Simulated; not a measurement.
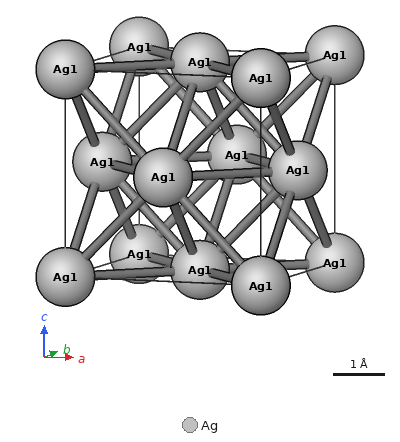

Fig. 1: The input geometry (ball-and-stick view of the cell 4 times as large as that of the calculation, set on its symmetry axes, seen slightly off an axis; atoms are numbered from 1 in the order of the input). Near neighbours in the crystal (not all of them lie inside the picture): Ag has 12 Ag at 2.93 Å.

## Run report: Ag, geometry relaxation

System: Ag (1 atom in the cell).
Method: DFT, PBE, PAW with the program's default frozen-core files, scalar-relativistic, no spin polarisation.

The structure was built on a prototype by a generator; it need not be a known phase. It belongs to a series of runs on one base structure; here: bulk cell relaxed. Figures and captions count atoms from 1; the log counts them from 0 in places.

### Input file
```yaml
crystal:
  lattice:
    - [0.0, 2.0734371548, 2.0734371548]
    - [2.0734371548, 0.0, 2.0734371548]
    - [2.0734371548, 2.0734371548, 0.0]
  atoms:
    - { symbol: Ag, position: [0.0, 0.0, 0.0] }
kpoints:
  mp_grid: { grid: [18, 18, 18] }
scf:
  occupations: { method: fermi_dirac, width: 0.08 }
hamiltonian:
  xc: pbe
  pseudopotentials: { kind: paw }
output:
  forces: true
  stress: true
  write_density: true
  write_potential: true
  elf: true
  volumetric_format: npy
relax:
  f_tol: 0.005
  max_steps: 40
  cell: {}
```

Machine: 1 thread of Intel Xeon (Granite Rapids), 64 GiB of memory available, shared host.

Command:
```bash
dft run input.yaml --threads 1 --pin off --max-ram 3584MiB --backend cpu --events-out ev --progress --plain --runs-dir out
```

### The program's output
```
Engine: dft, x86_64-unknown-linux-gnu
Pseudopotentials: kind: paw
Pseudopotential: Ag, paw, valence charge 19, recommended cutoff 420 eV (normal), Ag.paw
Functional definition: PBE
  parameter kappa = 0.804
  parameter beta = 0.06672455060314922
  exchange = pbe_x(kappa = kappa, mu = beta*pi^2/3)
  correlation = pbe_c(beta = beta)
Crystal: 1 atoms, lattice volume = 17.828 Å³
Basis set: ecut = 420 eV, 339 PW (Γ), exchange–correlation on 40×40×40 points (8 copies of the dense FFT grid, shifted against one another)
Bands: 14, of which v1, the nominal top of the filled ones, is band 10 counted from 1 (9 counted from 0)
Symmetry: 48 space group operations
Space group: Fm-3m (ITA 225), of the structure as read, at distance tolerance 2.6e-5 Å
k-points: 195 of 5832
Non-local potential: Ag, projectors of the file, l = 0: 3, l = 1: 2, l = 2: 2, l = 3: 1
PAW form: soft (Blöchl's): semilocal exchange-correlation on the pseudo side does not see the compensation charge
PAW one-centre angular grid: Ag, 590 points (default); XC on 64 Gauss nodes
Initial density: superposition of atomic densities (neutral atoms: chi_scale 0, normalization atom), corrected by the library's trained network
Initial wavefunctions: pseudopotential atomic-orbital guess
Functional: x = pbe(κ = 0.804, μ = 0.2195149727645171), c = pbe(β = 0.06672455060314922)
SCF iter   1: F=—  HF=-7590.558145 eV  |F-HF|=—  |Δ(HF+E_count)|=         —  Δρ=7.70e-4  dr2=1.46e-5  ethr=1.77e-3  ⟨swp⟩=4.7  Hψ=13683  notcnv=0
preconditioner: auto → none  [metal: Δε(μ)=0.142 eV  Ē_g=15.819 eV  σ=0.080 eV  W_gap=0.41  n_scr=8 (ndim 8)  ℏωp=29.2 eV  f_vac=0.000  D(μ)=0.22/eV (n_scr^D=0)  sad-step TF]
SCF iter   2: F=—  HF=-7590.558342 eV  |F-HF|=—  |Δ(HF+E_count)|=   1.98e-4  Δρ=4.33e-4  dr2=5.17e-6  ethr=7.67e-8  ⟨swp⟩=2.2  Hψ=6219  notcnv=0
SCF iter   3: F=—  HF=-7590.558381 eV  |F-HF|=—  |Δ(HF+E_count)|=   3.86e-5  Δρ=8.58e-5  dr2=1.19e-6  ethr=2.72e-8  ⟨swp⟩=2.0  Hψ=3796  notcnv=0
iter 4 did not close the SCF: its close was put off for the readings that it lacked (scf_convergence_deferred on its scf_iter line)
SCF iter   4: F=-7590.558381 eV  HF=-7590.558381 eV  |F-HF|=5.35e-8  |Δ(HF+E_count)|=   3.21e-7  Δρ=1.96e-5  dr2=2.58e-8  ethr=6.28e-9  ⟨swp⟩=2.2  Hψ=3727  notcnv=0
iter 5 did not close the SCF: its close was put off for the readings that it lacked (scf_convergence_deferred on its scf_iter line)
SCF iter   5: F=-7590.558381 eV  HF=-7590.558381 eV  |F-HF|=9.35e-10  |Δ(HF+E_count)|=   5.67e-8  Δρ=6.44e-6  dr2=5.17e-9  ethr=1.36e-10  ⟨swp⟩=2.1  Hψ=3591  notcnv=0
SCF iter   6: F=-7590.558381 eV  HF=-7590.558381 eV  |F-HF|=1.82e-12  |Δ(HF+E_count)|=   1.19e-9  Δρ=2.12e-7  dr2=7.80e-12  ethr=2.72e-11  ⟨swp⟩=4.1  Hψ=12708  notcnv=0
SCF 1 converged in 6 iterations: F = -7590.558381 eV  dr2 = 7.80e-12
  greatest PAW one-centre occupation: 1.000 electrons in one spin orbital (limit 2), on the Ag atom at site 0 (counted from 0), in its partial waves of l = 0
relax step   1: F+E_penalty+E_count = -7590.55838069 eV  Δ(F+E_penalty+E_count) = +0.000e0 eV  max|allowed force component| = 0.000e0 eV/Å  Δτ_max = 0.0000 Å  P = +0.059 GPa  Ω = 17.828 Å³  (6 SCF iters, accepted)
Crystal: 1 atoms, lattice volume = 17.848 Å³
Initial density: handed on by an earlier stage of this run
Initial wavefunctions: those handed on with the density
iter 1 solved again at ethr=9.45e-9 eV; its pass at ethr=3.10e-3 eV (dr2=1.79e-6 eV) is discarded
SCF iter   1: F=—  HF=-7590.558374 eV  |F-HF|=—  |Δ(HF+E_count)|=         —  Δρ=1.08e-4  dr2=2.39e-6  ethr=9.45e-9  ⟨swp⟩=2.1  Hψ=17362  notcnv=0
preconditioner: auto → none  [metal: Δε(μ)=0.141 eV  Ē_g=15.810 eV  σ=0.080 eV  W_gap=0.41  n_scr=8 (ndim 8)  ℏωp=29.2 eV  f_vac=0.000  D(μ)=0.22/eV (n_scr^D=0)]
SCF iter   2: F=—  HF=-7590.558374 eV  |F-HF|=—  |Δ(HF+E_count)|=   6.37e-8  Δρ=6.52e-5  dr2=4.25e-7  ethr=9.45e-9  ⟨swp⟩=2.1  Hψ=3948  notcnv=0
SCF iter   3: F=—  HF=-7590.558374 eV  |F-HF|=—  |Δ(HF+E_count)|=   1.34e-7  Δρ=1.67e-5  dr2=2.63e-8  ethr=2.24e-9  ⟨swp⟩=2.3  Hψ=4062  notcnv=0
SCF iter   4: F=-7590.558374 eV  HF=-7590.558374 eV  |F-HF|=5.64e-11  |Δ(HF+E_count)|=   5.15e-9  Δρ=1.33e-6  dr2=1.04e-10  ethr=4.64e-11  ⟨swp⟩=6.0  Hψ=11679  notcnv=0
SCF 2 converged in 4 iterations: F = -7590.558374 eV  dr2 = 1.04e-10
relax step   2: F+E_penalty+E_count = -7590.55837352 eV  Δ(F+E_penalty+E_count) = +7.171e-6 eV  max|allowed force component| = 0.000e0 eV/Å  Δτ_max = 0.0000 Å  P = -0.044 GPa  Ω = 17.848 Å³  energy of the carried Pulay correction = -8.131e-6 eV  (4 SCF iters, dr2 threshold 8.81e-9 eV, accepted)
Initial wavefunctions: pseudopotential atomic-orbital guess (no wavefunctions were taken with the density)
iter 1 solved again at ethr=2.84e-9 eV; its pass at ethr=3.10e-3 eV (dr2=5.40e-7 eV) is discarded
SCF iter   1: F=—  HF=-7590.558381 eV  |F-HF|=—  |Δ(HF+E_count)|=         —  Δρ=3.22e-6  dr2=4.69e-10  ethr=2.84e-9  ⟨swp⟩=3.1  Hψ=21408  notcnv=0
preconditioner: auto → none  [metal: Δε(μ)=0.141 eV  Ē_g=15.809 eV  σ=0.080 eV  W_gap=0.41  n_scr=8 (ndim 8)  ℏωp=29.2 eV  f_vac=0.000  D(μ)=0.22/eV (n_scr^D=0)]
SCF iter   2: F=—  HF=-7590.558382 eV  |F-HF|=—  |Δ(HF+E_count)|=   5.93e-7  Δρ=1.26e-6  dr2=1.24e-10  ethr=2.47e-12  ⟨swp⟩=2.0  Hψ=4579  notcnv=0
SCF iter   3: F=—  HF=-7590.558382 eV  |F-HF|=—  |Δ(HF+E_count)|=  1.82e-11  Δρ=6.21e-7  dr2=2.18e-11  ethr=1.00e-12  ⟨swp⟩=2.1  Hψ=3709  notcnv=0
SCF iter   4: F=-7590.558382 eV  HF=-7590.558382 eV  |F-HF|=9.09e-13  |Δ(HF+E_count)|=  4.55e-12  Δρ=5.50e-8  dr2=8.03e-14  ethr=1.00e-12  ⟨swp⟩=4.8  Hψ=9539  notcnv=0
SCF 3 converged in 4 iterations: F = -7590.558382 eV  dr2 = 8.03e-14
relax step   3: F+E_penalty+E_count = -7590.55838165 eV  Δ(F+E_penalty+E_count) = -8.121e-6 eV  max|allowed force component| = 0.000e0 eV/Å  Δτ_max = 0.0000 Å  P = -0.044 GPa  Ω = 17.848 Å³  stress off target by 4.44e-2 GPa  SCF on the basis re-selected at this cell (its energy is not comparable with the rows above)  (4 SCF iters)
```

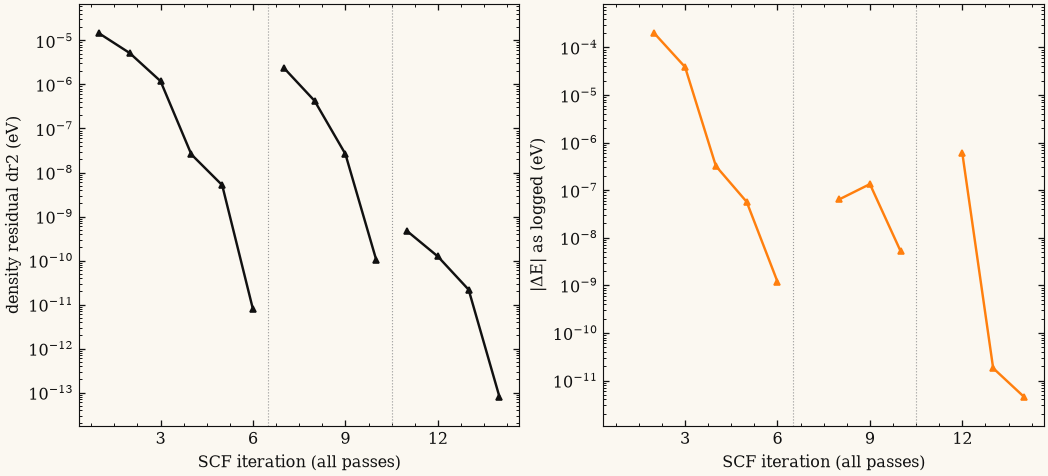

Fig. 2: Convergence of the self-consistent field: density residual dr2 and size of the energy change against the SCF iteration. The dotted lines part the SCF passes of the relaxation: geometry steps, rejected trials and re-solves on a re-selected basis. The passes take 6, 4 and 4 iterations.

```
basis re-selected at this cell: Δ(F+E_penalty+E_count) = -8.121e-6 eV, ΔP = -0.000 GPa vs the last step (what re-selecting the basis moved, of the pressure what is left beyond the Pulay correction that the steps carried, after the strain that the cell walked since its last selection, with what the two solves' SCF thresholds leave and, on support functions, any second-order correction that the steps lacked; it is no measure of the basis error at this ecutwfc). This SCF's stress stands 4.44e-2 GPa from its target on what of the cell is left free (relax.cell.stress_tol is 5.00e-2 GPa) and its largest allowed force component is 0.00e0 eV/Å (relax.f_tol is 5.00e-3 eV/Å): within both
SCF converged after 4 iterations
Free energy (F): -7590.558382 eV
Harris-Foulkes:  -7590.558382 eV  (|F-HF|=9.09e-13)
Internal energy: -7590.553616 eV  (E = F + TS)
E sigma→0 (E₀):  -7590.555999 eV
Entropy (-TS):   -0.004766 eV (-4.766 meV/atom)
Fermi energy:    16.339560 eV
--- Per-component energies (eV) ---
  E_band       = -250.865080
  E_kinetic    = 526.973052
  E_local      = -2264.865862  (includes V_loc(G=0)·N_el)
  E_nonlocal   = 80.045322
  E_hartree    = 1026.602199
  E_xc         = -184.720126
  E_vxc        = -234.693009  (∫ρ·V_xc dr)
  E_paw        = -3902.020367  (= ΣΔE_a)
  E_vpaw       = -411.529311  (= ΣTr[D̂ρ^β])
  E_aug_tail   = 0.000328  (compensation charges beyond the density's cutoff)
  E_ewald      = -2872.568162
  E_smearing   = -0.004766  (= −TS)
  E_closure    = 0.000000  (closes the sum)
  Σ components = -7590.558382   (vs F -7590.558382, Δ=0.00e0)
--- Forces (eV/Å), atoms counted from 1 ---
  atom   1  Ag     0.00000000    -0.00000000    -0.00000000
  max |Σ_I F_I| component: 4.11e-32 eV/Å
--- Stress (GPa, compression-positive) ---
       -0.044397      -0.000000       0.000000
       -0.000000      -0.044397      -0.000000
        0.000000      -0.000000      -0.044397
  P = ⅓ Tr σ = -0.0444 GPa (-0.444 kbar)
--- Band table (eV; the first three rows and the last of 195) ---
  k-point 0: bands = ["-75.4971", "-38.9026", "-38.9026", "-38.9026", "8.8987", "11.7255", "11.7255", "11.7255", "12.6831", "12.6831", "32.1410", "35.4608", "35.4608", "35.4608"]
  k-point 1: bands = ["-75.4967", "-38.9068", "-38.9033", "-38.9033", "8.9922", "11.7049", "11.7507", "11.7507", "12.6736", "12.6736", "32.1490", "34.6436", "35.4899", "35.4899"]
  k-point 2: bands = ["-75.4955", "-38.9187", "-38.9051", "-38.9051", "9.2625", "11.6573", "11.8162", "11.8162", "12.6550", "12.6550", "31.8222", "33.3302", "35.5554", "35.5554"]
  k-point 194: bands = ["-75.4789", "-39.0008", "-38.9874", "-38.9561", "10.8846", "11.2456", "11.7362", "12.7253", "13.6141", "21.4748", "22.8027", "23.0032", "24.3531", "37.5278"]
--- Relaxed structure (2 steps of the walk, 2 accepted, 1 SCFs on fresh bases) ---
  F+E_penalty+E_count = -7590.55838165 eV   max|allowed force component| = 0.000e0 eV/Å   (the final SCF, on the basis selected at the relaxed cell)
  cell:  # Å, volume = 17.8482 Å³
    - [-1.9107645123358462e-35, 2.0742205998459315, 2.0742205998459315]
    - [2.0742205998459315, 1.2738430082238974e-35, 2.0742205998459315]
    - [2.0742205998459315, 2.0742205998459315, -2.5476860164477947e-35]
  atoms:
    - { symbol: Ag, position: [0.0, 0.0, 0.0] }
```

### File rho_z.tsv
```
# z_ang	rho[e/angstrom^3]
# format = dft-planar-average/11
# lattice	-0.000000000	2.074220600	2.074220600
# lattice	2.074220600	0.000000000	2.074220600
# lattice	2.074220600	2.074220600	-0.000000000
# sites	1
# site	47	0.000000000	0.000000000	0.000000000
0.000000	2.547043e0
0.146670	2.423538e0
0.293339	2.088749e0
0.440009	1.632836e0
0.586678	1.162368e0
0.733348	7.636813e-1
0.880017	4.809929e-1
1.026687	3.133111e-1
1.173356	2.283245e-1
1.320026	1.892950e-1
1.466695	1.774097e-1
1.613365	1.892950e-1
1.760035	2.283245e-1
1.906704	3.133111e-1
2.053374	4.809929e-1
2.200043	7.636813e-1
2.346713	1.162368e0
2.493382	1.632836e0
2.640052	2.088749e0
2.786721	2.423538e0
```

### File v_z.tsv
```
# z_ang	v_es[eV]	v_tot[eV]
# format = dft-planar-average/11
# xc	pbe
# density_cutoff_ev	1680
# datasets	Ag=:simpson_from_first_knot:soft
# lattice	-0.000000000	2.074220600	2.074220600
# lattice	2.074220600	0.000000000	2.074220600
# lattice	2.074220600	2.074220600	-0.000000000
# sites	1
# site	47	0.000000000	0.000000000	0.000000000
0.000000	4.283379e0	-1.043355e1
0.146670	4.575309e0	-9.997981e0
0.293339	5.436140e0	-8.720086e0
0.440009	6.813272e0	-6.695737e0
0.586678	8.605665e0	-4.085872e0
0.733348	1.065925e1	-1.117058e0
0.880017	1.278444e1	1.936786e0
1.026687	1.475743e1	4.749061e0
1.173356	1.630416e1	6.942483e0
1.320026	1.718439e1	8.233941e0
1.466695	1.743310e1	8.629369e0
1.613365	1.718439e1	8.233941e0
1.760035	1.630416e1	6.942483e0
1.906704	1.475743e1	4.749061e0
2.053374	1.278444e1	1.936786e0
2.200043	1.065925e1	-1.117058e0
2.346713	8.605665e0	-4.085872e0
2.493382	6.813272e0	-6.695737e0
2.640052	5.436140e0	-8.720086e0
2.786721	4.575309e0	-9.997981e0
```

### Trajectory as extended XYZ (Å, eV, eV/Å), 3 frames, from step=1 to step=3
```
1
Lattice="0.0000 2.0734 2.0734 2.0734 0.0000 2.0734 2.0734 2.0734 0.0000" Properties=species:S:1:pos:R:3:forces:R:3 step=1 energy=-7590.55838 pressure_GPa=0.06
Ag    0.0000    0.0000    0.0000    0.0000   0.0000   0.0000
1
Lattice="0.0000 2.0742 2.0742 2.0742 0.0000 2.0742 2.0742 2.0742 0.0000" Properties=species:S:1:pos:R:3:forces:R:3 step=2 energy=-7590.55837 pressure_GPa=-0.04
Ag    0.0000    0.0000    0.0000    0.0000   0.0000   0.0000
1
Lattice="0.0000 2.0742 2.0742 2.0742 0.0000 2.0742 2.0742 2.0742 0.0000" Properties=species:S:1:pos:R:3:forces:R:3 step=3 energy=-7590.55838 pressure_GPa=-0.04
Ag    0.0000    0.0000    0.0000    0.0000   0.0000   0.0000
```

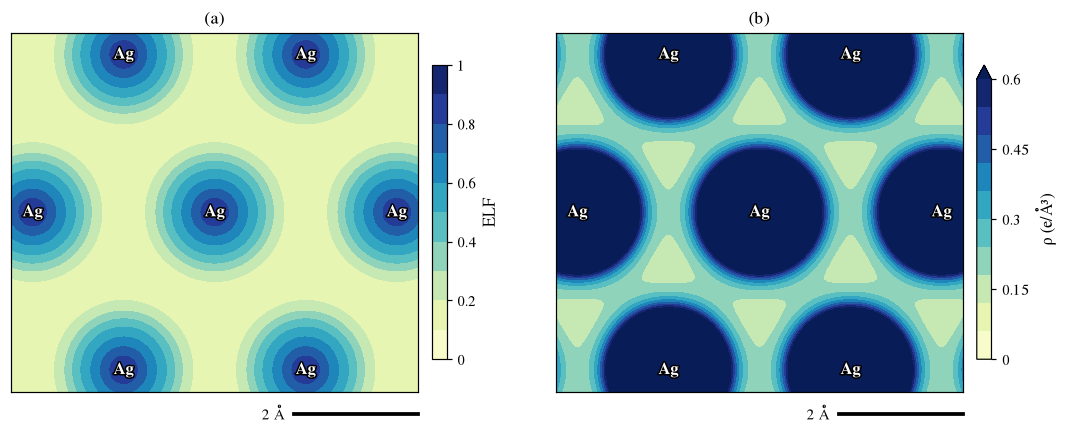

Fig. 3: (a) ELF; (b) valence charge density (pseudo) on the (111) plane of the conventional cell. The section cuts through Ag sites. Ag–Ag (2.93 Å): ρ at the midpoint is about 0.2 e/Å³; the ELF is about 0.15 at the midpoint (no localised pair between them). Away from the nuclei the density in this plane falls to 0.15 e/Å³ at its lowest. The strong features right at Ag lie inside the PAW spheres (semicore, d or f shells) and say nothing about bonding. The fields are those of the smooth PAW valence density.

### Results in brief

- outcome: converged
- space group (tolerance 0.01 Å): Fm-3m (225)
- electrons treated: 19
- free energy: −7590.5584 eV
- Fermi energy: 16.340 eV
- pressure: −0.04 GPa
- final volume: 17.85 Å³
- largest force (length of the vector) at the end: under 0.001 eV/Å
- final cell: a = 2.933 Å, b = 2.933 Å, c = 2.933 Å, α = 60.00°, β = 60.00°, γ = 60.00°
- wall time: 3.8 s
- peak memory: 0.36 GiB
